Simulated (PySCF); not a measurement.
NMR shielding calculation of C$_{3}$H$_{8}$AlP

The run: NMR shielding calculation of C$_{3}$H$_{8}$AlP. Method and program: GIAO PBE0/def2-SVP NMR shielding, non-relativistic, gas phase (PySCF 2.14.0).

The geometry comes from this level: GFN2-xTB. It belongs to a series of runs on one base structure; here: PBE0/def2-SVP; damp 0.1; conv 1e-11. Figures and captions count atoms from 1; the log counts them from 0 in places.

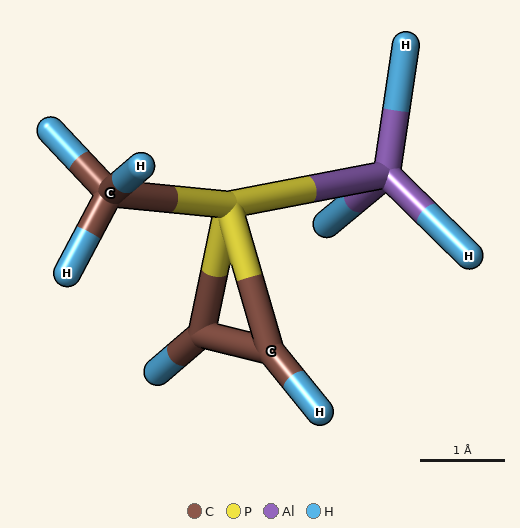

*The structure as given in the input (stick view, seen at a tilt). Sticks mark near contacts.*

Bond lengths as drawn: Al–H 1.56 to 1.58 Å, Al–P 2.47 Å, C–C 1.31 Å, C–H 1.07 to 1.09 Å and C–P 1.82 to 1.86 Å.

**The input**
```
{"job": {"kind": "nmr", "xc": "PBE0", "basis": "def2-SVP", "pop": false, "scf": {"damp": 0.1, "conv": 1e-11}}, "charge": 0, "multiplicity": 1}
C     -1.387750     1.710635    -0.135531
P      0.037070     0.516402     0.009956
Al     2.232647    -0.609658     0.180097
C     -0.712846    -1.027932     0.618324
C     -0.596462    -1.044353    -0.686119
H     -1.203913     2.391421    -0.964876
H     -1.463768     2.298221     0.778017
H     -2.318947     1.175263    -0.302985
H      3.232511     0.588744     0.227436
H      2.092533    -1.437299    -1.152697
H      1.893489    -1.382842     1.509828
H     -1.039928    -1.570869     1.477581
H     -0.769023    -1.607246    -1.576758
```

The first line tells a small driver script what to run in PySCF; the rest is the geometry in Å.

Run on 1 CPU thread, shared host.

Run as:
```bash
OMP_NUM_THREADS=1 python <driver script> task.json out
```

**What the program printed**
```
damping 0.10 in the first 6 cycles
final grid: 100416 points
cycle   1  E = -702.1117365816  dE =  3.766e-01  |g| = 2.898e-01  |ddm| = 3.636e+00
cycle   2  E = -702.1253121045  dE = -1.358e-02  |g| = 2.135e-01  |ddm| = 6.078e-01
cycle   3  E = -702.1234017937  dE =  1.910e-03  |g| = 2.243e-01  |ddm| = 5.441e-01
cycle   4  E = -702.1176346374  dE =  5.767e-03  |g| = 2.598e-01  |ddm| = 6.358e-01
cycle   5  E = -702.1085653706  dE =  9.069e-03  |g| = 3.086e-01  |ddm| = 7.677e-01
cycle   6  E = -702.0681012427  dE =  4.046e-02  |g| = 4.715e-01  |ddm| = 1.075e+00
cycle   7  E = -701.9850805627  dE =  8.302e-02  |g| = 6.935e-01  |ddm| = 1.581e+00
cycle   8  E = -702.1380624877  dE = -1.530e-01  |g| = 3.508e-02  |ddm| = 9.475e-01
cycle   9  E = -702.1382405213  dE = -1.780e-04  |g| = 2.475e-02  |ddm| = 6.222e-02
cycle  10  E = -702.1384096549  dE = -1.691e-04  |g| = 3.659e-03  |ddm| = 2.724e-02
cycle  11  E = -702.1384131176  dE = -3.463e-06  |g| = 1.595e-03  |ddm| = 5.562e-03
cycle  12  E = -702.1384138047  dE = -6.871e-07  |g| = 2.850e-04  |ddm| = 1.984e-03
cycle  13  E = -702.1384138306  dE = -2.589e-08  |g| = 7.070e-05  |ddm| = 4.767e-04
cycle  14  E = -702.1384138324  dE = -1.830e-09  |g| = 1.514e-05  |ddm| = 1.373e-04
cycle  15  E = -702.1384138325  dE = -8.845e-11  |g| = 3.174e-06  |ddm| = 3.209e-05
cycle  16  E = -702.1384138325  dE = -7.731e-12  |g| = 8.544e-07  |ddm| = 8.924e-06
converged SCF energy = -702.1384138325

GIAO shielding tensors (ppm)
atom      isotropic    diamagn.    paramagn.     s11        s22        s33       span
  0 C      173.493     248.183     -74.690    136.878    176.771    206.831     69.953
  1 P      627.650     967.535    -339.885    411.263    434.328   1037.358    626.096
  2 Al     439.573     794.103    -354.530    417.540    428.649    472.530     54.991
  3 C       75.215     256.742    -181.527    -63.215     96.344    192.515    255.730
  4 C       75.150     256.745    -181.595    -64.136     97.261    192.324    256.460
  5 H       30.251      29.245       1.006     26.070     27.484     37.198     11.128
  6 H       30.180      29.243       0.937     26.010     27.541     36.989     10.978
  7 H       31.526      30.014       1.512     27.171     29.229     38.177     11.006
  8 H       27.374      28.902      -1.529     23.999     25.480     32.642      8.643
  9 H       27.930      29.123      -1.193     23.954     27.869     31.968      8.014
 10 H       27.927      29.092      -1.164     23.971     27.829     31.982      8.011
 11 H       23.851      33.275      -9.424     20.232     24.854     26.469      6.237
 12 H       23.862      33.326      -9.464     20.170     24.870     26.545      6.375
```

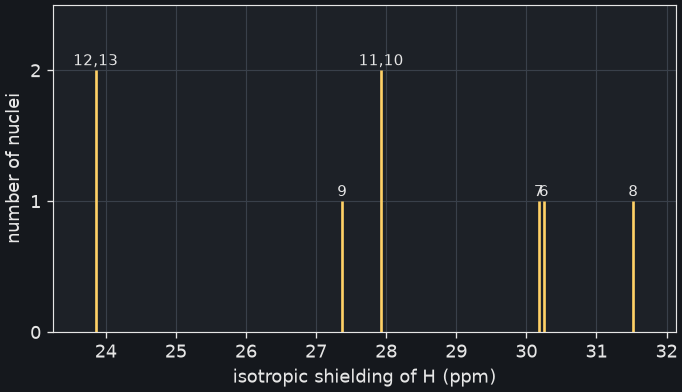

*Isotropic shieldings of the hydrogen nuclei in this fixed geometry, labelled by atom number; shielding grows to the right, so chemical shift grows to the left.*

The least shielded is H12 (23.9 ppm), the most shielded H8 (31.5 ppm).

**Summary**

- outcome: converged
- total energy: −702.138414 hartree
- HOMO: −7.07 eV
- LUMO: −0.75 eV
- dipole moment: 5.18 D
- isotropic shielding, C: 75.1 to 173.5 ppm
- isotropic shielding, P: 627.6 ppm
- isotropic shielding, Al: 439.6 ppm
- isotropic shielding, H: 23.9 to 31.5 ppm
- wall time: 15 s
- peak memory: 0.56 GiB

**Notes**

Settings chosen away from the usual ones: PBE0/def2-SVP; damp 0.1; conv 1e-11.

Hardware: one thread of Intel Xeon Platinum 8259CL. The machine was shared with other jobs.
